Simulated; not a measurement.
## Electronic structure of CH$_{6}$OSi···CH$_{4}$ in real space

Input file:

```
crystal:
  periodic: [false, false, false]
  atoms:
    - { symbol: Si, position_ang: [-1.265007, 0.301097, 0.046483] }
    - { symbol: O, position_ang: [-0.507464, 1.520632, 0.998796] }
    - { symbol: H, position_ang: [-0.871651, 0.396547, -1.378706] }
    - { symbol: H, position_ang: [-2.717038, 0.611909, 0.122458] }
    - { symbol: C, position_ang: [-0.95969, -1.408106, 0.744483] }
    - { symbol: H, position_ang: [1.2329, 1.35293, -0.455104] }
    - { symbol: C, position_ang: [1.756722, 0.54351, -0.941115] }
    - { symbol: H, position_ang: [0.234461, 1.204661, 1.523169] }
    - { symbol: H, position_ang: [-1.484903, -2.159203, 0.147432] }
    - { symbol: H, position_ang: [0.096047, -1.687889, 0.763056] }
    - { symbol: H, position_ang: [-1.343692, -1.476098, 1.765888] }
    - { symbol: H, position_ang: [1.484239, -0.417537, -0.506266] }
    - { symbol: H, position_ang: [2.833988, 0.682707, -0.826676] }
    - { symbol: H, position_ang: [1.511188, 0.534738, -2.003996] }
basis:
  gaussian: { orbitals: def2-mTZVP }
hamiltonian:
  xc: pbe0
relax:
  f_tol: 0.03
  max_steps: 50
output:
  orbitals: {}
```

Launched as:

```sh
dft run input.yaml --threads 2 --pin off --max-ram 3072MiB --backend cpu --events-out ev --progress --plain --runs-dir out
```

The fields are those of the relaxed geometry.

Theory: RKS PBE0/def2-mTZVP.

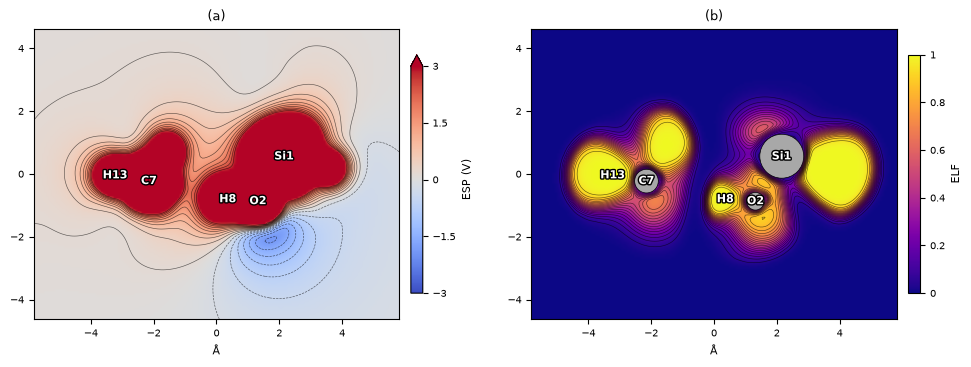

Figure 1. (a) molecular electrostatic potential; (b) ELF on the plane of atoms Si1, O2 and H8. Grey discs cover the atomic cores in the ELF map.

### Read the bonding off the picture.

The plane passes through Si, O, C and H nuclei.
C7···H8 (2.58 Å): the ELF dips to about 0 between them; a weak contact between the two molecules.
Si–O (1.66 Å): the ELF peaks at about 0.90 between the atoms; a polar covalent bond.
O–H (0.96 Å): the ELF climbs to about 1 towards the hydrogen, as it does in any bond to H: a covalent bond by its length.
C–H (1.09 Å): the ELF climbs to about 1 towards the hydrogen (a covalent bond by its length).
The ELF also peaks beside O2, away from the bonds: lone-pair regions.
Outside the dense part of the complex the potential is most negative (−1.9 V) near O2.

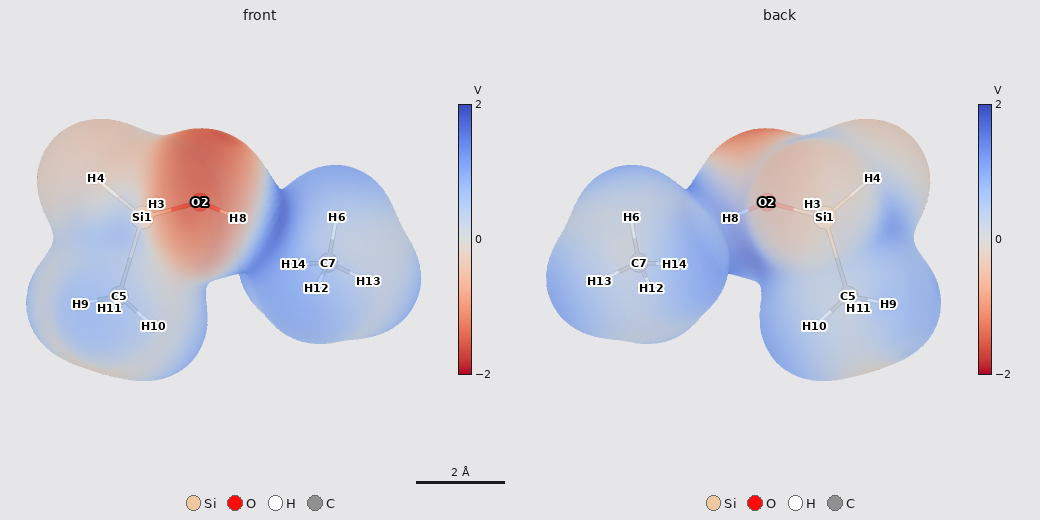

Figure 2. The electrostatic potential painted on the density surface at 0.002 e/bohr³, seen from the front and from behind; the colour scale runs from red (negative) to blue (positive).

### Describe the electrostatic potential map.

The most negative region (about −1.5 V) lies over O2, the most positive (about +1.6 V) over H8. O2 is a likely acceptor of a hydrogen bond.

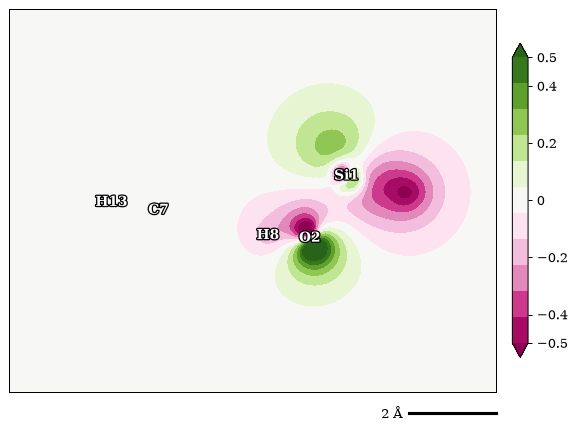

Figure 3. The HOMO−1 on the plane of atoms Si1, O2 and H8 (values in Å⁻³ᐟ²; the overall sign is arbitrary).

### Describe this orbital and give its energy.

By Hirshfeld shares it lies mainly on Si1 (about 30 %), H4 (about 25 %), O2 (about 20 %), H3 (about 15 %) and C5 (about 5 %). Its energy is −8.96 eV.

Time and hardware: the PBE0/def2-mTZVP relaxation behind this (14 atoms in its input) took 72 s of wall time on 2 threads of Arm Neoverse V2, with a peak memory of 0.24 GiB. The host was shared, and the program was a development build.
